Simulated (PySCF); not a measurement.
**Run report: CH₈Ge₂, spin–spin coupling calculation**

The run: spin–spin coupling calculation of CH₈Ge₂, SMILES [GeH3][CH2][GeH3]. Method and program: B3LYP/pcJ-1 Ge:pcSseg-1 indirect spin-spin coupling, non-relativistic, gas phase (PySCF 2.14.0).

The geometry comes from this level: PBE0-D3(BJ)/def2-SVP. Figures and captions count atoms from 1; the log counts them from 0 in places.

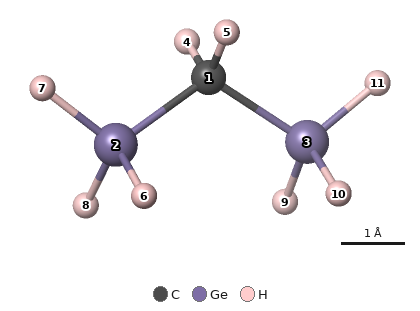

**Figure 1.** The structure (ball-and-stick view, seen at a tilt; atoms are numbered from 1 in the order of the input). Sticks mark near contacts. Bond lengths as drawn: C–Ge 1.96 Å, C–H 1.10 Å and Ge–H 1.54 Å.

**Input file**
```
{"job": {"kind": "j", "xc": "B3LYP", "basis": "pcJ-1"}, "charge": 0, "multiplicity": 1}
C      0.005762    -0.785576     0.016294
Ge     1.594457     0.286011     0.410857
Ge    -1.605275     0.259417    -0.357914
H      0.219761    -1.428425    -0.852117
H     -0.194663    -1.449166     0.872237
H      1.327885     1.195573     1.625945
H      2.794759    -0.628919     0.726406
H      1.947025     1.170706    -0.800715
H     -1.386463     1.133310    -1.608078
H     -1.926040     1.177997     0.837260
H     -2.806908    -0.674042    -0.605808
```

The first line tells a small driver script what to run in PySCF; the rest is the geometry in Å.

Launch command:
```bash
OMP_NUM_THREADS=1 python <driver script> task.json out
```

**Output**
```
coarse grid: 39792 points
cycle   1  E = -4196.4818448636  dE = -1.444e+00  |g| = 1.295e+00  |ddm| = 2.795e+00
cycle   2  E = -4196.4089312693  dE =  7.291e-02  |g| = 1.366e+00  |ddm| = 1.162e+00
cycle   3  E = -4196.5844733274  dE = -1.755e-01  |g| = 1.594e-01  |ddm| = 8.162e-01
cycle   4  E = -4196.5888623032  dE = -4.389e-03  |g| = 7.438e-02  |ddm| = 1.786e-01
cycle   5  E = -4196.5901889565  dE = -1.327e-03  |g| = 5.763e-03  |ddm| = 6.490e-02
cycle   6  E = -4196.5901965011  dE = -7.545e-06  |g| = 1.251e-03  |ddm| = 7.959e-03
final grid: 80264 points
cycle   7  E = -4196.5900903253  dE = -1.183e-07  |g| = 1.364e-03  |ddm| = 3.368e-03
cycle   8  E = -4196.5900902379  dE =  8.748e-08  |g| = 1.778e-03  |ddm| = 2.951e-03
cycle   9  E = -4196.5900907969  dE = -5.590e-07  |g| = 1.994e-04  |ddm| = 1.381e-03
cycle  10  E = -4196.5900908075  dE = -1.059e-08  |g| = 4.246e-05  |ddm| = 2.171e-04
cycle  11  E = -4196.5900908079  dE = -4.566e-10  |g| = 2.671e-06  |ddm| = 3.564e-05
```

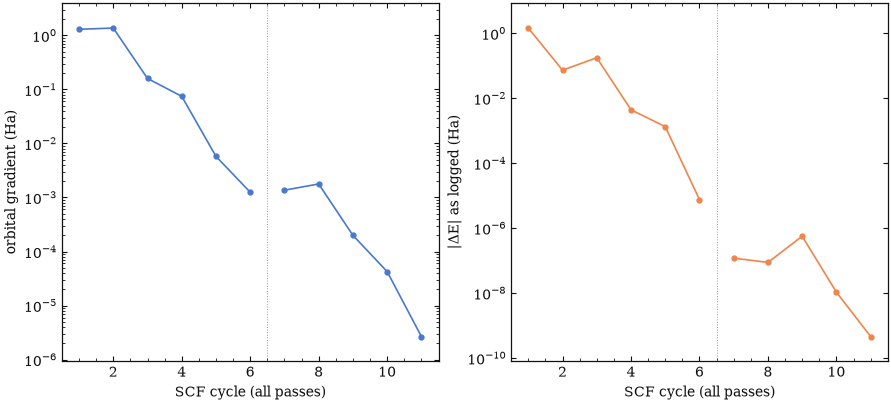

**Figure 2.** Convergence of the self-consistent field: orbital gradient and size of the energy change against the SCF cycle. The dotted line marks the change from a coarse to the final integration grid. The first 6 cycles use a coarse grid, the final grid takes over at cycle 7, and the field converges after 11 cycles in all.

```
converged SCF energy = -4196.5900908079

Indirect spin-spin couplings (Hz)
  i      j    bonds     total        FC       PSO       DSO        SD
  0 C    3 H    1    137.547   134.062     1.544     1.511     0.429
  0 C    4 H    1    137.458   133.973     1.545     1.511     0.429
  0 C    5 H    2      8.164     8.495     0.112    -0.450     0.007
  0 C    6 H    2      6.031     6.400     0.116    -0.479    -0.005
  0 C    7 H    2      8.133     8.465     0.111    -0.450     0.006
  0 C    8 H    2      8.104     8.437     0.110    -0.449     0.006
  0 C    9 H    2      8.185     8.516     0.112    -0.449     0.007
  0 C   10 H    2      6.035     6.404     0.117    -0.481    -0.005
  3 H    4 H    2    -12.854   -14.935     2.649    -0.567         -
  3 H    5 H    3     10.278    12.425     1.652    -3.799         -
  3 H    6 H    3      0.693     0.966     0.269    -0.542         -
  3 H    7 H    3      0.323     0.553     0.263    -0.493         -
  3 H    8 H    3      0.394     0.612     0.254    -0.473         -
  3 H    9 H    3     10.311    12.458     1.652    -3.799         -
  3 H   10 H    3      0.616     0.903     0.278    -0.565         -
  4 H    5 H    3     -0.036     0.256     0.309    -0.601         -
  4 H    6 H    3      1.128     1.344     0.225    -0.441         -
  4 H    7 H    3     10.352    12.494     1.649    -3.792         -
  4 H    8 H    3     10.305    12.447     1.649    -3.791         -
  4 H    9 H    3     -0.094     0.208     0.317    -0.619         -
  4 H   10 H    3      1.194     1.403     0.218    -0.426         -
  5 H    6 H    2     11.137    14.122     1.144    -4.129         -
  5 H    7 H    2      9.559    12.456     1.113    -4.010         -
  5 H    8 H    4     -0.587     0.025     0.305    -0.917         -
  5 H    9 H    4      1.215    -0.024    -0.532     1.771         -
  5 H   10 H    4     -1.811    -0.310     0.700    -2.202         -
  6 H    7 H    2     10.999    13.986     1.145    -4.132         -
  6 H    8 H    4     -1.872    -0.352     0.713    -2.233         -
  6 H    9 H    4     -1.820    -0.309     0.704    -2.215         -
  6 H   10 H    4      6.238     7.567     0.730    -2.059         -
  7 H    8 H    4      1.104    -0.013    -0.475     1.592         -
  7 H    9 H    4     -0.562     0.023     0.293    -0.878         -
  7 H   10 H    4     -1.874    -0.343     0.716    -2.247         -
  8 H    9 H    2      9.530    12.426     1.113    -4.010         -
  8 H   10 H    2     11.033    14.023     1.147    -4.136         -
  9 H   10 H    2     11.141    14.125     1.144    -4.127         -
```

**Summary**

```tsv
quantity	value
outcome	converged
total energy	−4196.590091 hartree
HOMO	−8.34 eV
LUMO	0.39 eV
dipole moment	0.71 D
hardware	1 CPU thread, shared host
wall time	29 s
peak memory	0.92 GiB
```

**Remarks**

Spin–orbit coupling is left out, which matters for the heavy atoms.

Hardware used: one thread of Arm Neoverse V2. The machine was shared with other jobs.
